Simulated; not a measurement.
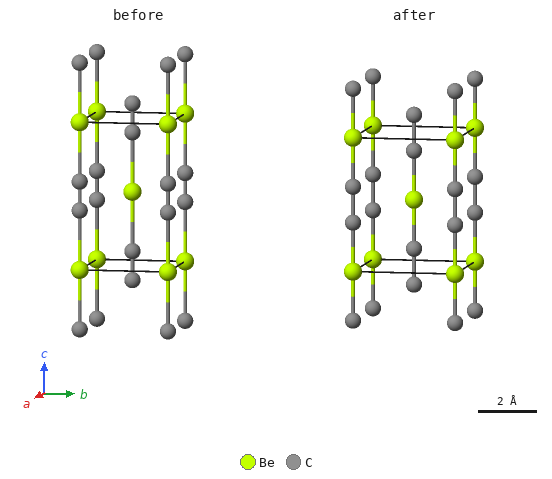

The structure of crystalline BeC₂ (a generated structure, set up in I4/mmm) (coarse preliminary run) before (left) and after (right) a relaxation, at one scale.

The picture is a ball-and-stick view of the conventional cell (2 times the calculation's cell), seen slightly off an axis. Lengths and directions refer to the drawn axes.

The calculation used DFT PBEsol, scalar-relativistic, plane waves, PAW.

Input file:
```yaml
crystal:
  lattice:
    - [-1.5568744824, 1.5568744824, 2.5773090488]
    - [1.5568744824, -1.5568744824, 2.5773090488]
    - [1.5568744824, 1.5568744824, -2.5773090488]
  atoms:
    - { symbol: Be, position: [0.0, 0.0, 0.0] }
    - { symbol: C, position: [0.59789272, 0.59789272, 0.0] }
    - { symbol: C, position: [0.40210728, 0.40210728, 0.0] }
basis:
  ecutwfc: 420
kpoints:
  mp_grid: { grid: [8, 8, 8] }
hamiltonian:
  xc: pbesol
scf:
  occupations: { method: gaussian, width: 0.1 }
output:
  forces: true
  stress: true
  eigenvalues: true
relax:
  adjacent_minimum: "off"
  f_tol: 0.05
  max_steps: 80
  cell: { stress_tol: 0.5 }
```

Describe what moved and what it gained.

Over 8 accepted moves (10 points after the start) the energy falls by 4.910 eV per cell of the calculation. Largest force component: 43 eV/Å at the start, 0.0024 eV/Å at the end. The pressure goes from 80.07 to 0.04 GPa. At 2 points the geometry stayed and the basis and grid were re-selected for the new cell (energy shift of 44.4 meV per cell of the calculation at most each time). The largest moves relative to the cell, 0.17 Å, are those of C2 and C3. C2 goes along +c. Be stays in place. The volume changes by +21.3 %, with a = b 3.114 → 3.602 Å (+15.7 %), c 5.155 → 4.670 Å (−9.4 %). Some distances before and after: Be1–C2 2.073 → 1.709 Å, C2–C3 1.009 → 1.251 Å. The space group stays I4/mmm (No. 139). The run took about 11 core-seconds on a shared host.
